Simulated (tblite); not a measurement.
## Geometry relaxation, with input and output: C5H4BClF3 (part 1 of 3)

The run: geometry relaxation of C5H4BClF3, multiplicity 2. Method and program: GFN2-xTB geometry optimisation, gas phase (tblite 0.8.0).

It belongs to a series of runs on one base structure; here: H removed from sp3 C.

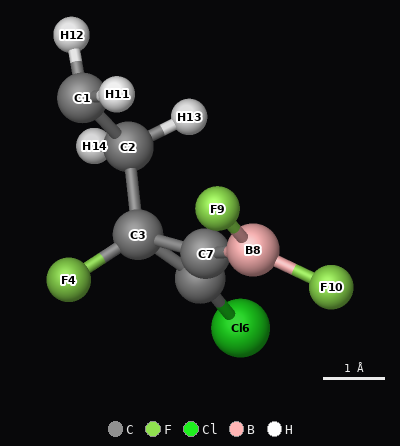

Fig. 1: The starting structure (ball-and-stick view, seen at an oblique angle; atoms are numbered from 1 in the order of the input). Bond lengths as drawn: B–C 1.57 Å, B–F 1.43 to 1.45 Å, C–C 1.39 to 1.54 Å, C–Cl 1.76 Å, C–F 1.39 Å and C–H 1.10 to 1.13 Å.

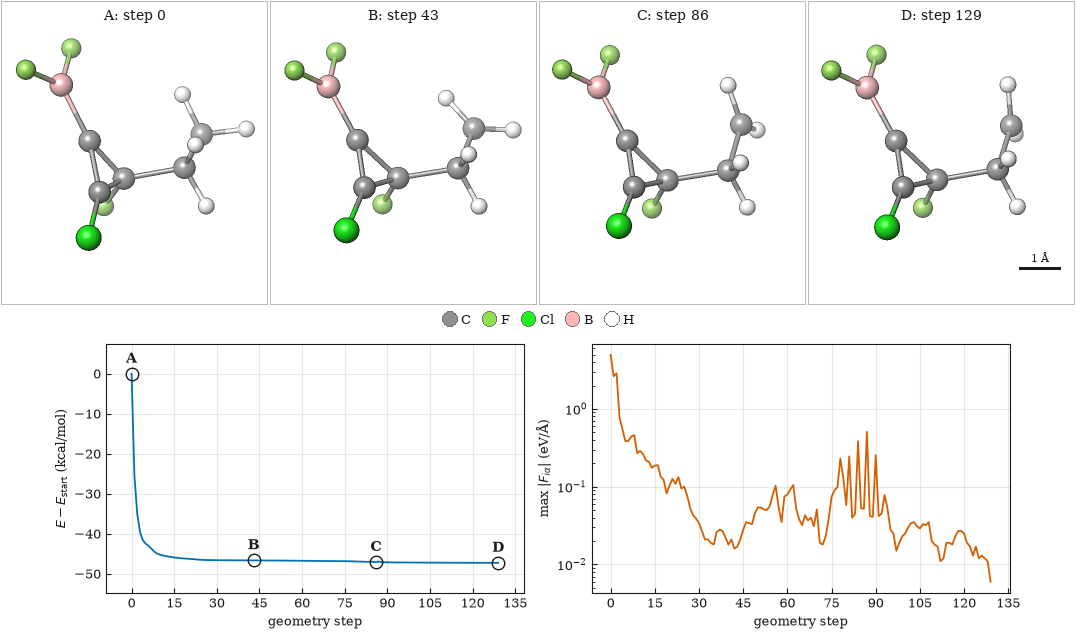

Fig. 2: Frames of the relaxation (ball-and-stick view, seen at a tilt) above the curves, on which the letters mark them (steps are counted from 0).

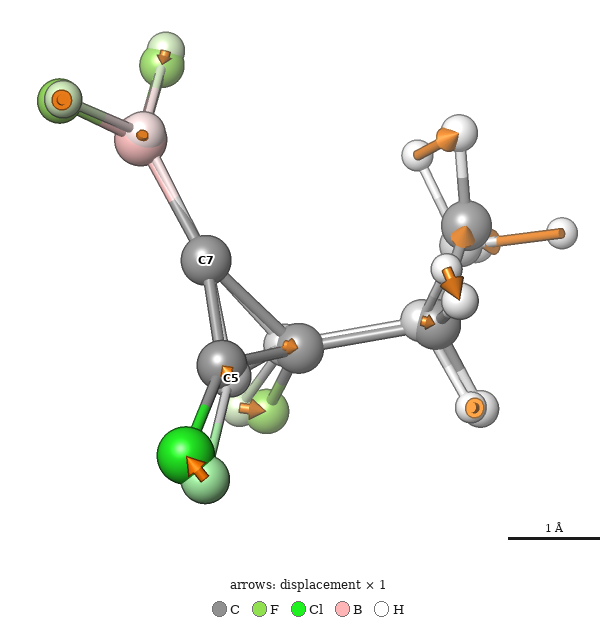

Fig. 3: Start (faint) and end (solid) with the displacements as orange arrows, at true length (ball-and-stick view, seen at a tilt). The two geometries are laid on each other by the best rigid fit. The atom that moves furthest after the best rigid fit is H12 (1.22 Å). By element the largest moves are H 1.22 Å, C 0.38 Å, Cl 0.34 Å, F 0.30 Å, B 0.11 Å. Among the contacts that change: B8–F9 1.451 → 1.317 Å, C3–C7 1.389 → 1.513 Å, C5–C7 1.447 → 1.332 Å, B8–F10 1.433 → 1.319 Å. Among the angles that change: C2–C1–H12 109.5° → 119.9°, C2–C3–C5 115.2° → 124.9°, H11–C1–H12 108.9° → 118.5°. After 129 geometry steps the energy has fallen by 47.3 kcal/mol. The largest force component goes from 5 to 0.006 eV/Å. (Atoms are counted from 1 in the order of the input.)

The input that produced these results follows, with the program's output.

### Input file
```
{"job": {"kind": "relax", "xc": "GFN2-xTB", "basis": "xTB"}, "charge": 0, "multiplicity": 2}
C     -1.666900    -1.361300     0.074800
C     -1.358000     0.116400    -0.157500
C      0.005000     0.252600    -0.850800
F      0.183500    -0.343300    -2.090700
C      0.614600     1.503500    -0.724600
Cl     0.698100     3.212300    -1.120400
C      1.136300     0.335600    -0.048400
B      2.190300    -0.332600     0.899700
F      2.089700    -1.748800     1.200800
F      3.245800     0.450900     1.470800
H     -0.937200    -1.819000     0.762600
H     -2.694700    -1.465200     0.514300
H     -1.370200     0.643100     0.842000
H     -2.137000     0.555400    -0.794800
```

The first line tells a small driver script what to run in tblite; the rest is the geometry in Å.

Launch command:
```bash
OMP_NUM_THREADS=1 python <driver script> task.json out
```

### Log
```
step      E/eV     max force
  0    -886.77741    5.620
  1    -887.88355    2.860
  2    -888.30016    3.570
  3    -888.49646    1.250
  4    -888.58305    0.839
  5    -888.62082    0.441
  6    -888.64337    0.419
  7    -888.67489    0.590
  8    -888.70544    0.578
  9    -888.72709    0.345
 10    -888.73818    0.325
 11    -888.74607    0.279
 12    -888.75326    0.250
 13    -888.75898    0.222
 14    -888.76366    0.188
 15    -888.76808    0.212
 16    -888.77248    0.209
 17    -888.77615    0.159
 18    -888.77868    0.135
 19    -888.78058    0.103
 20    -888.78251    0.107
 21    -888.78476    0.128
 22    -888.78744    0.152
 23    -888.79032    0.145
 24    -888.79292    0.142
 25    -888.79481    0.110
 26    -888.79600    0.084
 27    -888.79675    0.066
 28    -888.79726    0.056
 29    -888.79759    0.043
 30    -888.79780    0.038
 31    -888.79794    0.031
 32    -888.79804    0.027
 33    -888.79810    0.023
 34    -888.79816    0.024
 35    -888.79822    0.024
 36    -888.79829    0.032
 37    -888.79837    0.034
 38    -888.79846    0.030
 39    -888.79854    0.028
 40    -888.79861    0.022
 41    -888.79866    0.022
 42    -888.79871    0.018
 43    -888.79876    0.022
 44    -888.79884    0.031
 45    -888.79897    0.038
 46    -888.79914    0.042
 47    -888.79933    0.038
 48    -888.79955    0.036
 49    -888.79985    0.058
 50    -888.80027    0.073
 51    -888.80074    0.063
 52    -888.80121    0.060
 53    -888.80164    0.055
 54    -888.80207    0.064
 55    -888.80242    0.082
 56    -888.80266    0.107
 57    -888.80302    0.061
 58    -888.80319    0.038
 59    -888.80359    0.082
 60    -888.80398    0.088
 61    -888.80465    0.101
 62    -888.80461    0.137
 63    -888.80529    0.061
 64    -888.80553    0.042
 65    -888.80609    0.042
 66    -888.80645    0.057
 67    -888.80670    0.049
 68    -888.80688    0.049
 69    -888.80702    0.050
 70    -888.80713    0.054
 71    -888.80731    0.023
 72    -888.80748    0.021
 73    -888.80769    0.025
 74    -888.80792    0.040
 75    -888.80829    0.078
 76    -888.80884    0.100
 77    -888.81025    0.116
 78    -888.81013    0.312
 79    -888.81187    0.138
 80    -888.81295    0.070
 81    -888.81262    0.372
 82    -888.81484    0.048
 83    -888.81563    0.048
 84    -888.81381    0.521
 85    -888.81740    0.057
 86    -888.81822    0.057
 87    -888.81253    0.665
 88    -888.81956    0.045
 89    -888.82027    0.043
 90    -888.82033    0.319
 91    -888.82154    0.052
 92    -888.82185    0.051
 93    -888.82226    0.100
 94    -888.82257    0.060
 95    -888.82287    0.033
 96    -888.82318    0.032
 97    -888.82331    0.020
 98    -888.82337    0.020
 99    -888.82344    0.024
100    -888.82352    0.026
101    -888.82366    0.040
102    -888.82384    0.044
103    -888.82401    0.040
104    -888.82413    0.039
105    -888.82428    0.039
106    -888.82452    0.040
107    -888.82480    0.040
108    -888.82502    0.052
109    -888.82514    0.022
110    -888.82521    0.025
111    -888.82524    0.020
112    -888.82526    0.011
113    -888.82527    0.012
114    -888.82533    0.020
115    -888.82537    0.021
116    -888.82545    0.021
117    -888.82555    0.025
118    -888.82567    0.030
119    -888.82582    0.033
120    -888.82598    0.030
121    -888.82613    0.028
122    -888.82624    0.020
123    -888.82630    0.015
124    -888.82634    0.021
125    -888.82636    0.013
126    -888.82638    0.016
127    -888.82639    0.016
128    -888.82641    0.014
129    -888.82642    0.007
```

### Trajectory as extended XYZ (Å, eV, eV/Å), 34 of the 130 frames kept, from step=0 to step=129
```
14
Properties=species:S:1:pos:R:3:forces:R:3 step=0 energy=-886.77741
C    -1.6669   -1.3613    0.0748   -0.7180   1.3510   2.3520
C    -1.3580    0.1164   -0.1575   -0.6630  -1.5990  -0.7650
C     0.0050    0.2526   -0.8508   -4.9590  -1.8990  -1.8390
F     0.1835   -0.3433   -2.0907   -0.7770  -0.4430  -0.0410
C     0.6146    1.5035   -0.7246    3.8350   1.0700   2.2400
Cl    0.6981    3.2123   -1.1204   -0.0140  -2.3320   0.5740
C     1.1363    0.3356   -0.0484    3.3690   3.7180   1.3730
B     2.1903   -0.3326    0.8997    0.7710  -0.5140   0.5350
F     2.0897   -1.7488    1.2008    0.5050   3.6010  -0.5500
F     3.2458    0.4509    1.4708   -2.4080  -2.1660  -1.1480
H    -0.9372   -1.8190    0.7626   -0.1730  -0.1330  -0.9410
H    -2.6947   -1.4652    0.5143    0.8390  -0.2860  -0.9330
H    -1.3702    0.6431    0.8420    0.2900  -0.3420  -1.0100
H    -2.1370    0.5554   -0.7948    0.1030  -0.0250   0.1520
14
Properties=species:S:1:pos:R:3:forces:R:3 step=4 energy=-888.58305
C    -1.6901   -1.3144    0.1811   -0.1470   0.1120   0.2530
C    -1.3867    0.0774   -0.1840    0.1890   0.1670  -0.1550
C    -0.0382    0.2651   -0.8555    0.0710  -0.1500   0.1640
F     0.1287   -0.3649   -2.0839   -0.3430   0.1100   0.4060
C     0.7240    1.5058   -0.6574    0.3030  -0.4490   0.2250
Cl    0.7088    3.1037   -1.0869    0.2350   0.0280   0.1110
C     1.2173    0.4327   -0.0195   -0.5220   0.3590  -0.5500
B     2.1853   -0.3129    0.8800    0.2100   0.2240   0.0160
F     2.1146   -1.5934    1.1802   -0.0580   0.2260  -0.0940
F     3.1717    0.3541    1.4446    0.1980  -0.1190   0.1920
H    -0.9307   -1.8390    0.7197    0.2200  -0.3030  -0.1280
H    -2.6995   -1.4941    0.4798   -0.2920  -0.2940  -0.1150
H    -1.3504    0.6290    0.7741    0.1130   0.2620  -0.2210
H    -2.1555    0.5503   -0.7946   -0.1780  -0.1730  -0.1030
14
Properties=species:S:1:pos:R:3:forces:R:3 step=8 energy=-888.70544
C    -1.7084   -1.2940    0.2511    0.0400  -0.0650   0.0460
C    -1.3954    0.0854   -0.1847   -0.2410  -0.0620   0.3780
C    -0.0489    0.2572   -0.8313   -0.0620   0.1570  -0.0110
F     0.0591   -0.3679   -2.0408   -0.0200  -0.2470  -0.3590
C     0.7435    1.4964   -0.6621   -0.3010   0.2830  -0.2300
Cl    0.7653    3.1065   -1.0605    0.1850  -0.0360   0.0550
C     1.2154    0.4290   -0.0383    0.4610  -0.1170   0.3290
B     2.2159   -0.2669    0.8737   -0.0020  -0.0920   0.0220
F     2.1010   -1.5457    1.1588    0.0010  -0.0960   0.0100
F     3.2135    0.3365    1.4820    0.0380   0.1200  -0.0310
H    -0.9121   -1.8890    0.6728   -0.2310   0.0450  -0.1680
H    -2.7367   -1.5532    0.4470    0.2530  -0.0480  -0.1000
H    -1.3297    0.6959    0.7264   -0.1770   0.2990   0.0690
H    -2.1832    0.5095   -0.8163    0.0550  -0.1420  -0.0090
14
Properties=species:S:1:pos:R:3:forces:R:3 step=12 energy=-888.75326
C    -1.7120   -1.2821    0.2883    0.0490   0.0620   0.0120
C    -1.4105    0.0931   -0.1482    0.1300   0.0840  -0.0900
C    -0.0579    0.2584   -0.8225    0.0120  -0.0590   0.0500
F     0.0192   -0.3911   -2.0417    0.0010   0.0720   0.2170
C     0.7303    1.4966   -0.6754    0.1440  -0.0970   0.0860
Cl    0.8228    3.1087   -1.0427    0.0600   0.0460  -0.0480
C     1.2371    0.4425   -0.0401   -0.2040   0.0120  -0.1440
B     2.2348   -0.2577    0.8771   -0.0490  -0.0270  -0.0220
F     2.0988   -1.5386    1.1527    0.0840   0.0120   0.0350
F     3.2353    0.3430    1.4917   -0.1090  -0.0140  -0.1110
H    -0.9239   -1.9179    0.6292    0.0970  -0.0760  -0.0030
H    -2.7282   -1.5945    0.4151   -0.0160  -0.0070  -0.0570
H    -1.3569    0.7743    0.7171   -0.2010   0.0160   0.0210
H    -2.1896    0.4648   -0.8228    0.0060  -0.0220   0.0550
14
Properties=species:S:1:pos:R:3:forces:R:3 step=16 energy=-888.77248
C    -1.6989   -1.2709    0.3082    0.0190  -0.0690   0.0480
C    -1.4067    0.1074   -0.1342   -0.1890  -0.0610   0.0650
C    -0.0619    0.2636   -0.8065   -0.0890   0.1580   0.0430
F     0.0049   -0.3962   -2.0121   -0.0240  -0.0340  -0.0430
C     0.7435    1.4980   -0.6749   -0.0030   0.0650  -0.0320
Cl    0.8635    3.1107   -1.0456    0.0490  -0.0500  -0.0330
C     1.2293    0.4347   -0.0461    0.0940  -0.0740   0.1460
B     2.2245   -0.2636    0.8685    0.0330  -0.0440   0.0010
F     2.1174   -1.5412    1.1600   -0.0090  -0.0810   0.0030
F     3.2214    0.3504    1.4685    0.0480   0.0940  -0.0120
H    -0.9148   -1.9382    0.6057    0.0540   0.0710  -0.0340
H    -2.7151   -1.6076    0.3864    0.0540   0.0500  -0.0330
H    -1.4175    0.8100    0.7174    0.0130  -0.0620  -0.0200
H    -2.1905    0.4425   -0.8176   -0.0500   0.0360  -0.1000
14
Properties=species:S:1:pos:R:3:forces:R:3 step=20 energy=-888.78251
C    -1.6898   -1.2695    0.3274   -0.0200   0.0630  -0.0700
C    -1.4281    0.1117   -0.1252    0.0560   0.0560  -0.0720
C    -0.0776    0.2840   -0.7902    0.0160  -0.1040  -0.0070
F    -0.0124   -0.3977   -1.9915   -0.0330   0.0660   0.0190
C     0.7556    1.4976   -0.6708   -0.0230  -0.0510   0.0700
Cl    0.9007    3.1035   -1.0551    0.0570  -0.0200  -0.0410
C     1.2248    0.4280   -0.0343   -0.1000   0.0290   0.0110
B     2.2290   -0.2743    0.8672    0.0100   0.0210   0.0270
F     2.1295   -1.5525    1.1646    0.0510   0.0390   0.0020
F     3.2211    0.3672    1.4513    0.0220  -0.0510  -0.0110
H    -0.8940   -1.9384    0.5851    0.0330   0.0790  -0.0080
H    -2.7027   -1.6135    0.3638   -0.0130  -0.0800   0.0320
H    -1.4540    0.8213    0.7163   -0.0260  -0.0180   0.0330
H    -2.2028    0.4319   -0.8307   -0.0320  -0.0280   0.0150
14
Properties=species:S:1:pos:R:3:forces:R:3 step=23 energy=-888.79032
C    -1.6861   -1.2611    0.3234   -0.0190  -0.0530  -0.0610
C    -1.4432    0.1239   -0.1302   -0.0630  -0.0640   0.0680
C    -0.0878    0.2898   -0.7794   -0.0470  -0.0150   0.0320
F    -0.0306   -0.3871   -1.9809    0.0490   0.0120  -0.0380
C     0.7541    1.4935   -0.6550    0.0210   0.0190   0.0200
Cl    0.9412    3.0841   -1.0739    0.0440   0.0550  -0.0330
C     1.2088    0.4252   -0.0087   -0.0570  -0.1330  -0.0140
B     2.2328   -0.2811    0.8714   -0.0610   0.0710   0.0240
F     2.1508   -1.5606    1.1703    0.0570   0.0860  -0.0200
F     3.2283    0.3746    1.4342    0.0340  -0.0870   0.0030
H    -0.8693   -1.9114    0.5692   -0.0420   0.0670   0.0020
H    -2.6920   -1.6309    0.3557    0.0560  -0.0490   0.0310
H    -1.4859    0.8175    0.7245   -0.0200   0.0510  -0.0710
H    -2.2218    0.4230   -0.8425    0.0470   0.0400   0.0590
14
Properties=species:S:1:pos:R:3:forces:R:3 step=27 energy=-888.79675
C    -1.6864   -1.2616    0.3153    0.0040  -0.0140  -0.0030
C    -1.4626    0.1273   -0.1261    0.0070   0.0130  -0.0310
C    -0.1034    0.2954   -0.7683   -0.0030   0.0250  -0.0230
F    -0.0412   -0.3770   -1.9744    0.0250   0.0150   0.0140
C     0.7546    1.4904   -0.6402   -0.0150  -0.0070  -0.0110
Cl    0.9848    3.0705   -1.0902    0.0150  -0.0370   0.0180
C     1.1892    0.4128    0.0074    0.0130   0.0530  -0.0010
B     2.2301   -0.2768    0.8787    0.0140  -0.0210   0.0050
F     2.1751   -1.5576    1.1719   -0.0080  -0.0290  -0.0010
F     3.2412    0.3709    1.4214   -0.0030   0.0230  -0.0130
H    -0.8523   -1.8865    0.5556    0.0240  -0.0450   0.0420
H    -2.6792   -1.6580    0.3518   -0.0280  -0.0450   0.0170
H    -1.5169    0.8290    0.7200   -0.0130   0.0190  -0.0150
H    -2.2336    0.4208   -0.8450   -0.0300   0.0510   0.0010
14
Properties=species:S:1:pos:R:3:forces:R:3 step=31 energy=-888.79794
C    -1.6856   -1.2650    0.3093   -0.0010   0.0030   0.0040
C    -1.4666    0.1277   -0.1299   -0.0120  -0.0070   0.0020
C    -0.1059    0.2987   -0.7688    0.0070  -0.0080   0.0100
F    -0.0358   -0.3723   -1.9743    0.0040  -0.0070  -0.0100
C     0.7532    1.4902   -0.6379    0.0100   0.0110   0.0060
Cl    0.9926    3.0654   -1.0929    0.0170   0.0250   0.0040
C     1.1859    0.4142    0.0122   -0.0050  -0.0140   0.0100
B     2.2293   -0.2793    0.8801   -0.0020   0.0040  -0.0170
F     2.1789   -1.5610    1.1722   -0.0100   0.0080  -0.0080
F     3.2418    0.3725    1.4160   -0.0050   0.0010  -0.0050
H    -0.8481   -1.8839    0.5624   -0.0270   0.0070   0.0140
H    -2.6777   -1.6669    0.3563    0.0250  -0.0050   0.0010
H    -1.5231    0.8288    0.7176    0.0060  -0.0080  -0.0060
H    -2.2393    0.4304   -0.8445   -0.0070  -0.0100  -0.0050
14
Properties=species:S:1:pos:R:3:forces:R:3 step=35 energy=-888.79822
C    -1.6860   -1.2648    0.3098   -0.0010   0.0000   0.0030
C    -1.4681    0.1271   -0.1312    0.0120   0.0030  -0.0060
C    -0.1058    0.2988   -0.7686   -0.0070   0.0090  -0.0130
F    -0.0340   -0.3724   -1.9747    0.0040   0.0060   0.0080
C     0.7540    1.4915   -0.6369   -0.0090  -0.0030  -0.0020
Cl    0.9977    3.0675   -1.0910    0.0070  -0.0090   0.0120
C     1.1846    0.4143    0.0132   -0.0050   0.0120  -0.0100
B     2.2294   -0.2790    0.8778   -0.0030  -0.0010   0.0060
F     2.1771   -1.5603    1.1704    0.0000  -0.0030  -0.0050
F     3.2414    0.3730    1.4144    0.0000  -0.0030  -0.0060
H    -0.8510   -1.8840    0.5672    0.0160   0.0050   0.0170
H    -2.6753   -1.6708    0.3571   -0.0180   0.0030  -0.0060
H    -1.5230    0.8287    0.7156   -0.0020  -0.0030   0.0040
H    -2.2416    0.4299   -0.8453    0.0060  -0.0160  -0.0020
14
Properties=species:S:1:pos:R:3:forces:R:3 step=39 energy=-888.79854
C    -1.6859   -1.2653    0.3110    0.0080  -0.0080   0.0020
C    -1.4692    0.1262   -0.1333   -0.0100  -0.0080   0.0050
C    -0.1078    0.3023   -0.7705    0.0080  -0.0220   0.0150
F    -0.0308   -0.3709   -1.9743   -0.0090   0.0060  -0.0170
C     0.7529    1.4938   -0.6354    0.0000   0.0000  -0.0040
Cl    1.0092    3.0681   -1.0858   -0.0050   0.0120   0.0010
C     1.1809    0.4157    0.0142    0.0070  -0.0050   0.0070
B     2.2270   -0.2792    0.8759   -0.0040   0.0010   0.0010
F     2.1758   -1.5610    1.1666    0.0030   0.0020  -0.0010
F     3.2409    0.3732    1.4085    0.0020  -0.0090  -0.0010
H    -0.8502   -1.8791    0.5795    0.0090   0.0040   0.0150
H    -2.6748   -1.6743    0.3555    0.0050   0.0130  -0.0100
H    -1.5255    0.8267    0.7143   -0.0080   0.0100  -0.0080
H    -2.2432    0.4234   -0.8482   -0.0050   0.0040  -0.0050
14
Properties=species:S:1:pos:R:3:forces:R:3 step=43 energy=-888.79876
C    -1.6845   -1.2669    0.3120    0.0010   0.0120   0.0020
C    -1.4698    0.1241   -0.1344    0.0110   0.0100  -0.0090
C    -0.1073    0.3008   -0.7708   -0.0050   0.0170  -0.0130
F    -0.0302   -0.3687   -1.9773   -0.0080   0.0050   0.0080
C     0.7518    1.4946   -0.6356    0.0020  -0.0050   0.0080
Cl    1.0123    3.0707   -1.0811   -0.0170  -0.0120   0.0020
C     1.1802    0.4166    0.0142   -0.0030  -0.0020  -0.0060
B     2.2254   -0.2791    0.8751    0.0120  -0.0060  -0.0010
F     2.1742   -1.5612    1.1638   -0.0010  -0.0070   0.0030
F     3.2413    0.3710    1.4061    0.0060  -0.0020   0.0060
H    -0.8489   -1.8761    0.5919   -0.0060   0.0040   0.0100
H    -2.6745   -1.6732    0.3529    0.0090  -0.0110  -0.0030
H    -1.5268    0.8270    0.7115   -0.0070   0.0020  -0.0080
H    -2.2438    0.4199   -0.8503    0.0050  -0.0040   0.0010
14
Properties=species:S:1:pos:R:3:forces:R:3 step=47 energy=-888.79933
C    -1.6782   -1.2647    0.3188   -0.0110   0.0090   0.0080
C    -1.4721    0.1231   -0.1396   -0.0060   0.0190   0.0040
C    -0.1097    0.3050   -0.7732    0.0010  -0.0050   0.0040
F    -0.0367   -0.3592   -1.9827    0.0250   0.0080   0.0050
C     0.7512    1.4957   -0.6305    0.0110  -0.0030   0.0050
Cl    1.0195    3.0718   -1.0682   -0.0210   0.0160  -0.0060
C     1.1775    0.4148    0.0155    0.0070  -0.0110  -0.0200
B     2.2270   -0.2826    0.8710   -0.0070  -0.0130   0.0000
F     2.1720   -1.5653    1.1575    0.0100  -0.0030   0.0070
F     3.2471    0.3635    1.3995   -0.0160  -0.0100  -0.0090
H    -0.8461   -1.8622    0.6313    0.0110   0.0180   0.0030
H    -2.6644   -1.6798    0.3399   -0.0160  -0.0340   0.0010
H    -1.5411    0.8336    0.6978    0.0100   0.0160   0.0260
H    -2.2465    0.4057   -0.8593    0.0020  -0.0070  -0.0260
```

Time and hardware: the GFN2-xTB geometry optimisation behind this (14 atoms in its input) took 3.5 s on one thread of Intel Xeon at 2.5 GHz, with a peak memory of 0.18 GiB. The host was shared with other jobs.
